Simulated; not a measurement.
# Run report: C₂H₉NSi, molecular dynamics (part 1 of 4)

System: C₂H₉NSi.
Method: RKS r2SCAN-D4/STO-3G.

It belongs to a series of runs on one base structure; here: dynamics from the start. Figures and captions count atoms from 1; the log counts them from 0 in places.

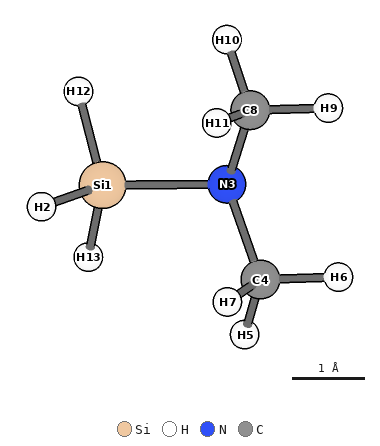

The structure as given in the input (ball-and-stick view, seen at a tilt; atoms are numbered from 1 in the order of the input).

### Input
```yaml
crystal:
  periodic: [false, false, false]
  atoms:
    - { symbol: Si, position_ang: [0.036511, -0.005973, -0.093125] }
    - { symbol: H, position_ang: [0.313375, -0.049431, 1.333975] }
    - { symbol: "N", position_ang: [1.516615, 0.017057, -1.098705] }
    - { symbol: C, position_ang: [2.355094, -1.212281, -0.896205] }
    - { symbol: H, position_ang: [1.745532, -2.106056, -1.111695] }
    - { symbol: H, position_ang: [3.205231, -1.192125, -1.601218] }
    - { symbol: H, position_ang: [2.773737, -1.316204, 0.129154] }
    - { symbol: C, position_ang: [2.368484, 1.222119, -0.820193] }
    - { symbol: H, position_ang: [3.218274, 1.237231, -1.52572] }
    - { symbol: H, position_ang: [1.768748, 2.134241, -0.978602] }
    - { symbol: H, position_ang: [2.788363, 1.256916, 0.20927] }
    - { symbol: H, position_ang: [-0.707787, 1.197729, -0.38566] }
    - { symbol: H, position_ang: [-0.718678, -1.183323, -0.456377] }
basis:
  gaussian: { orbitals: STO-3G }
hamiltonian:
  xc: r2scan
  dispersion: d4
md:
  timestep: 0.5
  n_steps: 250
  ensemble: nvt_langevin
  temperature: 2000.0
  initial_velocities: maxwell_boltzmann
  seed: 666072
  friction: 0.01
  masses: [{ species: H, mass: 2.014 }]
```

Command:
```bash
dft run input.yaml --threads 1 --pin off --max-ram 2048MiB --backend cpu --events-out ev --progress --plain --runs-dir out
```

### Output
```
Engine: dft, aarch64-unknown-linux-gnu
Functional definition: r2SCAN
  parameter k0 = 0.174
  parameter k1 = 0.065
  parameter a1 = 4.9479
  exchange = r2scan_x(k0 = k0, k1 = k1, a1 = a1)
  correlation = r2scan_c
475 factors; integrals over basis functions are off by at most 1.1e-5 eV
mean field evaluation 1: about -11448.1308 eV, gradient 2.0e1 eV
mean field evaluation 2: about -11447.8598 eV, gradient 2.3e1 eV
mean field evaluation 4: about -11449.4245 eV, gradient 3.7e-1 eV
mean field evaluation 8: about -11449.3198 eV, gradient 3.3e-2 eV
mean field -11449.31980243 eV, -420.7547421117 hartree, gradient 3.0e-5 eV, S^2 0.000000; 0 other end points of the search recorded, 0 dependent functions left out
the calculation of the forces begins
reference -11449.31980900 eV, -420.7547423530 hartree; 21, 21 occupied and 12, 12 virtual orbitals, 475 factors
md step     0: t =     0.00 fs  T =  1846.2 K  F+E_penalty+E_count = -11449.38299772 eV  E_kin = 3.102240 eV  (21 SCF iters)
these checks for a lower state are left out or cut short: starts, cluster_reference, orbital_swaps, neighbouring_geometries, increment
475 factors; integrals over basis functions are off by at most 1.1e-5 eV
mean field evaluation 16: about -11449.2556 eV, gradient 1.6e-1 eV
mean field -11449.25577888 eV, -420.7523892894 hartree, gradient 1.5e-5 eV, S^2 0.000000; 0 other end points of the search recorded, 0 dependent functions left out
the calculation of the forces begins
reference -11449.25578543 eV, -420.7523895304 hartree; 21, 21 occupied and 12, 12 virtual orbitals, 475 factors
md step     1: t =     0.50 fs  T =  1717.1 K  F+E_penalty+E_count = -11449.31905466 eV  E_kin = 2.885319 eV  (23 SCF iters)
[... from here on the SCF iterations and repeated set-up lines of each step are left out, up to the last step ...]
md step     2: t =     1.00 fs  T =  1585.1 K  F+E_penalty+E_count = -11449.14281976 eV  E_kin = 2.663544 eV  (24 SCF iters)
md step     3: t =     1.50 fs  T =  1470.5 K  F+E_penalty+E_count = -11448.87571423 eV  E_kin = 2.470930 eV  (23 SCF iters)
md step     4: t =     2.00 fs  T =  1267.4 K  F+E_penalty+E_count = -11448.55128862 eV  E_kin = 2.129694 eV  (23 SCF iters)
md step     5: t =     2.50 fs  T =  1025.9 K  F+E_penalty+E_count = -11448.23057691 eV  E_kin = 1.723891 eV  (24 SCF iters)
md step     6: t =     3.00 fs  T =   855.8 K  F+E_penalty+E_count = -11447.95590238 eV  E_kin = 1.438131 eV  (24 SCF iters)
md step     7: t =     3.50 fs  T =   729.8 K  F+E_penalty+E_count = -11447.76225584 eV  E_kin = 1.226304 eV  (25 SCF iters)
md step     8: t =     4.00 fs  T =   649.3 K  F+E_penalty+E_count = -11447.66422272 eV  E_kin = 1.091102 eV  (25 SCF iters)
md step     9: t =     4.50 fs  T =   582.2 K  F+E_penalty+E_count = -11447.63834921 eV  E_kin = 0.978314 eV  (25 SCF iters)
md step    10: t =     5.00 fs  T =   605.5 K  F+E_penalty+E_count = -11447.66223366 eV  E_kin = 1.017474 eV  (25 SCF iters)
md step    11: t =     5.50 fs  T =   670.1 K  F+E_penalty+E_count = -11447.71433756 eV  E_kin = 1.126086 eV  (25 SCF iters)
md step    12: t =     6.00 fs  T =   694.0 K  F+E_penalty+E_count = -11447.76945022 eV  E_kin = 1.166139 eV  (26 SCF iters)
md step    13: t =     6.50 fs  T =   720.3 K  F+E_penalty+E_count = -11447.80821272 eV  E_kin = 1.210411 eV  (26 SCF iters)
md step    14: t =     7.00 fs  T =   802.9 K  F+E_penalty+E_count = -11447.82148412 eV  E_kin = 1.349154 eV  (24 SCF iters)
md step    15: t =     7.50 fs  T =   787.5 K  F+E_penalty+E_count = -11447.80677193 eV  E_kin = 1.323240 eV  (24 SCF iters)
md step    16: t =     8.00 fs  T =   806.4 K  F+E_penalty+E_count = -11447.76835113 eV  E_kin = 1.355068 eV  (24 SCF iters)
md step    17: t =     8.50 fs  T =   713.6 K  F+E_penalty+E_count = -11447.70791001 eV  E_kin = 1.199087 eV  (23 SCF iters)
md step    18: t =     9.00 fs  T =   689.4 K  F+E_penalty+E_count = -11447.63591261 eV  E_kin = 1.158395 eV  (25 SCF iters)
md step    19: t =     9.50 fs  T =   572.9 K  F+E_penalty+E_count = -11447.56767764 eV  E_kin = 0.962689 eV  (25 SCF iters)
md step    20: t =    10.00 fs  T =   579.9 K  F+E_penalty+E_count = -11447.52262133 eV  E_kin = 0.974416 eV  (25 SCF iters)
md step    21: t =    10.50 fs  T =   635.3 K  F+E_penalty+E_count = -11447.51003667 eV  E_kin = 1.067608 eV  (25 SCF iters)
md step    22: t =    11.00 fs  T =   696.4 K  F+E_penalty+E_count = -11447.54071183 eV  E_kin = 1.170227 eV  (25 SCF iters)
md step    23: t =    11.50 fs  T =   785.0 K  F+E_penalty+E_count = -11447.62743599 eV  E_kin = 1.319130 eV  (24 SCF iters)
md step    24: t =    12.00 fs  T =   905.8 K  F+E_penalty+E_count = -11447.76485936 eV  E_kin = 1.522148 eV  (25 SCF iters)
md step    25: t =    12.50 fs  T =   999.7 K  F+E_penalty+E_count = -11447.92381593 eV  E_kin = 1.679847 eV  (25 SCF iters)
md step    26: t =    13.00 fs  T =  1095.3 K  F+E_penalty+E_count = -11448.08201035 eV  E_kin = 1.840524 eV  (24 SCF iters)
md step    27: t =    13.50 fs  T =  1204.9 K  F+E_penalty+E_count = -11448.23222300 eV  E_kin = 2.024647 eV  (24 SCF iters)
md step    28: t =    14.00 fs  T =  1287.9 K  F+E_penalty+E_count = -11448.35673745 eV  E_kin = 2.164126 eV  (24 SCF iters)
md step    29: t =    14.50 fs  T =  1313.0 K  F+E_penalty+E_count = -11448.43952658 eV  E_kin = 2.206343 eV  (24 SCF iters)
md step    30: t =    15.00 fs  T =  1366.5 K  F+E_penalty+E_count = -11448.48205643 eV  E_kin = 2.296169 eV  (23 SCF iters)
md step    31: t =    15.50 fs  T =  1398.0 K  F+E_penalty+E_count = -11448.48979189 eV  E_kin = 2.349227 eV  (24 SCF iters)
md step    32: t =    16.00 fs  T =  1362.1 K  F+E_penalty+E_count = -11448.47852150 eV  E_kin = 2.288827 eV  (23 SCF iters)
md step    33: t =    16.50 fs  T =  1345.7 K  F+E_penalty+E_count = -11448.45901673 eV  E_kin = 2.261350 eV  (24 SCF iters, 3 dispersion substeps)
md step    34: t =    17.00 fs  T =  1408.7 K  F+E_penalty+E_count = -11448.44909313 eV  E_kin = 2.367133 eV  (24 SCF iters, 3 dispersion substeps)
md step    35: t =    17.50 fs  T =  1352.3 K  F+E_penalty+E_count = -11448.44608827 eV  E_kin = 2.272307 eV  (24 SCF iters, 3 dispersion substeps)
md step    36: t =    18.00 fs  T =  1310.8 K  F+E_penalty+E_count = -11448.44577749 eV  E_kin = 2.202701 eV  (21 SCF iters, 3 dispersion substeps)
md step    37: t =    18.50 fs  T =  1320.3 K  F+E_penalty+E_count = -11448.43200980 eV  E_kin = 2.218588 eV  (24 SCF iters, 3 dispersion substeps)
md step    38: t =    19.00 fs  T =  1259.1 K  F+E_penalty+E_count = -11448.38565701 eV  E_kin = 2.115692 eV  (24 SCF iters, 3 dispersion substeps)
md step    39: t =    19.50 fs  T =  1277.4 K  F+E_penalty+E_count = -11448.31347463 eV  E_kin = 2.146515 eV  (24 SCF iters, 3 dispersion substeps)
md step    40: t =    20.00 fs  T =  1251.2 K  F+E_penalty+E_count = -11448.20744132 eV  E_kin = 2.102541 eV  (24 SCF iters, 3 dispersion substeps)
md step    41: t =    20.50 fs  T =  1118.9 K  F+E_penalty+E_count = -11448.07282007 eV  E_kin = 1.880212 eV  (25 SCF iters, 3 dispersion substeps)
md step    42: t =    21.00 fs  T =  1011.7 K  F+E_penalty+E_count = -11447.94604116 eV  E_kin = 1.700111 eV  (25 SCF iters, 3 dispersion substeps)
md step    43: t =    21.50 fs  T =   996.8 K  F+E_penalty+E_count = -11447.83562598 eV  E_kin = 1.674936 eV  (25 SCF iters, 3 dispersion substeps)
md step    44: t =    22.00 fs  T =   960.3 K  F+E_penalty+E_count = -11447.73899855 eV  E_kin = 1.613716 eV  (24 SCF iters, 3 dispersion substeps)
md step    45: t =    22.50 fs  T =   964.4 K  F+E_penalty+E_count = -11447.67038188 eV  E_kin = 1.620528 eV  (24 SCF iters, 3 dispersion substeps)
md step    46: t =    23.00 fs  T =   862.4 K  F+E_penalty+E_count = -11447.63684204 eV  E_kin = 1.449142 eV  (26 SCF iters, 3 dispersion substeps)
md step    47: t =    23.50 fs  T =   781.4 K  F+E_penalty+E_count = -11447.63076751 eV  E_kin = 1.312989 eV  (25 SCF iters, 3 dispersion substeps)
md step    48: t =    24.00 fs  T =   802.2 K  F+E_penalty+E_count = -11447.65076458 eV  E_kin = 1.347919 eV  (26 SCF iters, 3 dispersion substeps)
md step    49: t =    24.50 fs  T =   839.5 K  F+E_penalty+E_count = -11447.69941277 eV  E_kin = 1.410674 eV  (26 SCF iters, 3 dispersion substeps)
md step    50: t =    25.00 fs  T =   902.0 K  F+E_penalty+E_count = -11447.76625840 eV  E_kin = 1.515755 eV  (25 SCF iters, 3 dispersion substeps)
md step    51: t =    25.50 fs  T =   955.2 K  F+E_penalty+E_count = -11447.85333391 eV  E_kin = 1.605065 eV  (26 SCF iters, 3 dispersion substeps)
md step    52: t =    26.00 fs  T =   995.7 K  F+E_penalty+E_count = -11447.94981362 eV  E_kin = 1.673149 eV  (26 SCF iters, 3 dispersion substeps)
md step    53: t =    26.50 fs  T =  1053.1 K  F+E_penalty+E_count = -11448.02633949 eV  E_kin = 1.769685 eV  (23 SCF iters, 3 dispersion substeps)
md step    54: t =    27.00 fs  T =  1097.8 K  F+E_penalty+E_count = -11448.05429738 eV  E_kin = 1.844772 eV  (27 SCF iters, 3 dispersion substeps)
md step    55: t =    27.50 fs  T =  1030.2 K  F+E_penalty+E_count = -11448.01909667 eV  E_kin = 1.731186 eV  (27 SCF iters, 3 dispersion substeps)
md step    56: t =    28.00 fs  T =   971.4 K  F+E_penalty+E_count = -11447.92204931 eV  E_kin = 1.632241 eV  (26 SCF iters, 3 dispersion substeps)
md step    57: t =    28.50 fs  T =   919.6 K  F+E_penalty+E_count = -11447.77596288 eV  E_kin = 1.545263 eV  (25 SCF iters, 3 dispersion substeps)
md step    58: t =    29.00 fs  T =   822.8 K  F+E_penalty+E_count = -11447.60065457 eV  E_kin = 1.382656 eV  (26 SCF iters, 3 dispersion substeps)
md step    59: t =    29.50 fs  T =   735.2 K  F+E_penalty+E_count = -11447.42951320 eV  E_kin = 1.235393 eV  (26 SCF iters, 3 dispersion substeps)
md step    60: t =    30.00 fs  T =   661.4 K  F+E_penalty+E_count = -11447.30147531 eV  E_kin = 1.111331 eV  (26 SCF iters, 3 dispersion substeps)
md step    61: t =    30.50 fs  T =   656.4 K  F+E_penalty+E_count = -11447.22767220 eV  E_kin = 1.102994 eV  (27 SCF iters, 3 dispersion substeps)
md step    62: t =    31.00 fs  T =   622.1 K  F+E_penalty+E_count = -11447.22292754 eV  E_kin = 1.045362 eV  (26 SCF iters, 3 dispersion substeps)
md step    63: t =    31.50 fs  T =   656.9 K  F+E_penalty+E_count = -11447.29703020 eV  E_kin = 1.103831 eV  (25 SCF iters, 3 dispersion substeps)
md step    64: t =    32.00 fs  T =   802.8 K  F+E_penalty+E_count = -11447.43615732 eV  E_kin = 1.348999 eV  (26 SCF iters, 3 dispersion substeps)
md step    65: t =    32.50 fs  T =   843.1 K  F+E_penalty+E_count = -11447.60452941 eV  E_kin = 1.416694 eV  (26 SCF iters, 3 dispersion substeps)
md step    66: t =    33.00 fs  T =   923.3 K  F+E_penalty+E_count = -11447.77099678 eV  E_kin = 1.551430 eV  (26 SCF iters, 3 dispersion substeps)
md step    67: t =    33.50 fs  T =   998.3 K  F+E_penalty+E_count = -11447.91986086 eV  E_kin = 1.677460 eV  (26 SCF iters, 3 dispersion substeps)
md step    68: t =    34.00 fs  T =  1097.8 K  F+E_penalty+E_count = -11448.03503643 eV  E_kin = 1.844758 eV  (26 SCF iters, 3 dispersion substeps)
md step    69: t =    34.50 fs  T =  1183.4 K  F+E_penalty+E_count = -11448.10680667 eV  E_kin = 1.988590 eV  (27 SCF iters, 3 dispersion substeps)
md step    70: t =    35.00 fs  T =  1208.3 K  F+E_penalty+E_count = -11448.12958219 eV  E_kin = 2.030339 eV  (26 SCF iters, 3 dispersion substeps)
md step    71: t =    35.50 fs  T =  1157.2 K  F+E_penalty+E_count = -11448.09850321 eV  E_kin = 1.944579 eV  (24 SCF iters, 3 dispersion substeps)
md step    72: t =    36.00 fs  T =  1090.4 K  F+E_penalty+E_count = -11448.02109507 eV  E_kin = 1.832362 eV  (27 SCF iters, 3 dispersion substeps)
md step    73: t =    36.50 fs  T =  1046.8 K  F+E_penalty+E_count = -11447.91418991 eV  E_kin = 1.759062 eV  (26 SCF iters, 3 dispersion substeps)
md step    74: t =    37.00 fs  T =  1025.8 K  F+E_penalty+E_count = -11447.82493045 eV  E_kin = 1.723720 eV  (26 SCF iters, 3 dispersion substeps)
md step    75: t =    37.50 fs  T =   999.9 K  F+E_penalty+E_count = -11447.79456992 eV  E_kin = 1.680217 eV  (24 SCF iters, 3 dispersion substeps)
md step    76: t =    38.00 fs  T =   983.9 K  F+E_penalty+E_count = -11447.82841794 eV  E_kin = 1.653378 eV  (24 SCF iters, 3 dispersion substeps)
md step    77: t =    38.50 fs  T =  1039.3 K  F+E_penalty+E_count = -11447.91385184 eV  E_kin = 1.746502 eV  (24 SCF iters, 3 dispersion substeps)
md step    78: t =    39.00 fs  T =  1020.6 K  F+E_penalty+E_count = -11448.02986162 eV  E_kin = 1.714930 eV  (24 SCF iters, 3 dispersion substeps)
md step    79: t =    39.50 fs  T =  1105.4 K  F+E_penalty+E_count = -11448.16352949 eV  E_kin = 1.857443 eV  (24 SCF iters, 3 dispersion substeps)
md step    80: t =    40.00 fs  T =  1290.3 K  F+E_penalty+E_count = -11448.30179374 eV  E_kin = 2.168248 eV  (25 SCF iters, 3 dispersion substeps)
md step    81: t =    40.50 fs  T =  1273.8 K  F+E_penalty+E_count = -11448.41707547 eV  E_kin = 2.140504 eV  (24 SCF iters, 3 dispersion substeps)
md step    82: t =    41.00 fs  T =  1326.4 K  F+E_penalty+E_count = -11448.47960232 eV  E_kin = 2.228913 eV  (25 SCF iters, 3 dispersion substeps)
md step    83: t =    41.50 fs  T =  1314.5 K  F+E_penalty+E_count = -11448.47496282 eV  E_kin = 2.208901 eV  (24 SCF iters, 3 dispersion substeps)
md step    84: t =    42.00 fs  T =  1295.6 K  F+E_penalty+E_count = -11448.40836270 eV  E_kin = 2.177175 eV  (24 SCF iters, 3 dispersion substeps)
md step    85: t =    42.50 fs  T =  1239.7 K  F+E_penalty+E_count = -11448.28934259 eV  E_kin = 2.083146 eV  (24 SCF iters, 3 dispersion substeps)
md step    86: t =    43.00 fs  T =  1142.0 K  F+E_penalty+E_count = -11448.13012771 eV  E_kin = 1.918962 eV  (24 SCF iters, 3 dispersion substeps)
md step    87: t =    43.50 fs  T =  1053.0 K  F+E_penalty+E_count = -11447.94393675 eV  E_kin = 1.769444 eV  (24 SCF iters, 3 dispersion substeps)
md step    88: t =    44.00 fs  T =   935.2 K  F+E_penalty+E_count = -11447.74867173 eV  E_kin = 1.571435 eV  (24 SCF iters, 3 dispersion substeps)
md step    89: t =    44.50 fs  T =   924.9 K  F+E_penalty+E_count = -11447.56610951 eV  E_kin = 1.554173 eV  (24 SCF iters, 3 dispersion substeps)
md step    90: t =    45.00 fs  T =   821.6 K  F+E_penalty+E_count = -11447.40661209 eV  E_kin = 1.380684 eV  (24 SCF iters, 3 dispersion substeps)
md step    91: t =    45.50 fs  T =   734.8 K  F+E_penalty+E_count = -11447.28435616 eV  E_kin = 1.234702 eV  (21 SCF iters, 3 dispersion substeps)
md step    92: t =    46.00 fs  T =   718.5 K  F+E_penalty+E_count = -11447.21782204 eV  E_kin = 1.207426 eV  (25 SCF iters, 3 dispersion substeps)
md step    93: t =    46.50 fs  T =   694.2 K  F+E_penalty+E_count = -11447.21937438 eV  E_kin = 1.166490 eV  (25 SCF iters, 3 dispersion substeps)
md step    94: t =    47.00 fs  T =   723.4 K  F+E_penalty+E_count = -11447.28196979 eV  E_kin = 1.215580 eV  (25 SCF iters, 3 dispersion substeps)
md step    95: t =    47.50 fs  T =   794.0 K  F+E_penalty+E_count = -11447.38652576 eV  E_kin = 1.334302 eV  (25 SCF iters, 3 dispersion substeps)
md step    96: t =    48.00 fs  T =   891.4 K  F+E_penalty+E_count = -11447.53009086 eV  E_kin = 1.497844 eV  (25 SCF iters, 3 dispersion substeps)
md step    97: t =    48.50 fs  T =   868.3 K  F+E_penalty+E_count = -11447.68816848 eV  E_kin = 1.459117 eV  (24 SCF iters, 3 dispersion substeps)
md step    98: t =    49.00 fs  T =   972.6 K  F+E_penalty+E_count = -11447.84034491 eV  E_kin = 1.634364 eV  (24 SCF iters, 3 dispersion substeps)
md step    99: t =    49.50 fs  T =  1012.8 K  F+E_penalty+E_count = -11447.96927046 eV  E_kin = 1.701973 eV  (24 SCF iters, 3 dispersion substeps)
md step   100: t =    50.00 fs  T =  1078.3 K  F+E_penalty+E_count = -11448.05619544 eV  E_kin = 1.812029 eV  (23 SCF iters, 3 dispersion substeps)
md step   101: t =    50.50 fs  T =  1158.0 K  F+E_penalty+E_count = -11448.10766168 eV  E_kin = 1.945873 eV  (24 SCF iters, 3 dispersion substeps)
md step   102: t =    51.00 fs  T =  1296.8 K  F+E_penalty+E_count = -11448.13477426 eV  E_kin = 2.179050 eV  (24 SCF iters, 3 dispersion substeps)
md step   103: t =    51.50 fs  T =  1407.8 K  F+E_penalty+E_count = -11448.14570526 eV  E_kin = 2.365696 eV  (23 SCF iters, 3 dispersion substeps)
md step   104: t =    52.00 fs  T =  1445.8 K  F+E_penalty+E_count = -11448.14065842 eV  E_kin = 2.429429 eV  (24 SCF iters, 3 dispersion substeps)
md step   105: t =    52.50 fs  T =  1412.7 K  F+E_penalty+E_count = -11448.11696462 eV  E_kin = 2.373840 eV  (23 SCF iters, 3 dispersion substeps)
md step   106: t =    53.00 fs  T =  1463.3 K  F+E_penalty+E_count = -11448.09041696 eV  E_kin = 2.458887 eV  (23 SCF iters, 3 dispersion substeps)
md step   107: t =    53.50 fs  T =  1448.0 K  F+E_penalty+E_count = -11448.06521155 eV  E_kin = 2.433134 eV  (24 SCF iters, 3 dispersion substeps)
md step   108: t =    54.00 fs  T =  1440.4 K  F+E_penalty+E_count = -11448.03259472 eV  E_kin = 2.420419 eV  (23 SCF iters, 3 dispersion substeps)
md step   109: t =    54.50 fs  T =  1262.0 K  F+E_penalty+E_count = -11447.98544100 eV  E_kin = 2.120600 eV  (22 SCF iters, 3 dispersion substeps)
md step   110: t =    55.00 fs  T =  1288.4 K  F+E_penalty+E_count = -11447.93543613 eV  E_kin = 2.164945 eV  (24 SCF iters, 3 dispersion substeps)
md step   111: t =    55.50 fs  T =  1355.1 K  F+E_penalty+E_count = -11447.87793346 eV  E_kin = 2.277150 eV  (24 SCF iters, 3 dispersion substeps)
md step   112: t =    56.00 fs  T =  1268.8 K  F+E_penalty+E_count = -11447.80341585 eV  E_kin = 2.131983 eV  (24 SCF iters, 3 dispersion substeps)
md step   113: t =    56.50 fs  T =  1113.2 K  F+E_penalty+E_count = -11447.72237307 eV  E_kin = 1.870538 eV  (24 SCF iters, 3 dispersion substeps)
md step   114: t =    57.00 fs  T =  1034.9 K  F+E_penalty+E_count = -11447.65328558 eV  E_kin = 1.739086 eV  (23 SCF iters, 3 dispersion substeps)
md step   115: t =    57.50 fs  T =  1033.6 K  F+E_penalty+E_count = -11447.60483878 eV  E_kin = 1.736852 eV  (24 SCF iters, 3 dispersion substeps)
md step   116: t =    58.00 fs  T =   963.1 K  F+E_penalty+E_count = -11447.56003910 eV  E_kin = 1.618357 eV  (24 SCF iters, 3 dispersion substeps)
md step   117: t =    58.50 fs  T =  1000.3 K  F+E_penalty+E_count = -11447.51377274 eV  E_kin = 1.680927 eV  (25 SCF iters, 3 dispersion substeps)
md step   118: t =    59.00 fs  T =  1041.1 K  F+E_penalty+E_count = -11447.47968561 eV  E_kin = 1.749364 eV  (25 SCF iters, 3 dispersion substeps)
md step   119: t =    59.50 fs  T =   994.0 K  F+E_penalty+E_count = -11447.47383869 eV  E_kin = 1.670311 eV  (24 SCF iters, 3 dispersion substeps)
md step   120: t =    60.00 fs  T =  1061.1 K  F+E_penalty+E_count = -11447.50257983 eV  E_kin = 1.783062 eV  (25 SCF iters, 3 dispersion substeps)
md step   121: t =    60.50 fs  T =  1038.0 K  F+E_penalty+E_count = -11447.54562020 eV  E_kin = 1.744203 eV  (24 SCF iters, 3 dispersion substeps)
md step   122: t =    61.00 fs  T =  1142.8 K  F+E_penalty+E_count = -11447.59800618 eV  E_kin = 1.920377 eV  (24 SCF iters, 3 dispersion substeps)
md step   123: t =    61.50 fs  T =  1127.4 K  F+E_penalty+E_count = -11447.66018003 eV  E_kin = 1.894492 eV  (24 SCF iters, 3 dispersion substeps)
```

The r2SCAN-D4/STO-3G dynamics run behind this (13 atoms in its input) took 13 min on one thread of Arm Neoverse V2, with a peak memory of 0.11 GiB. The host was shared with other jobs. The program was a development build.
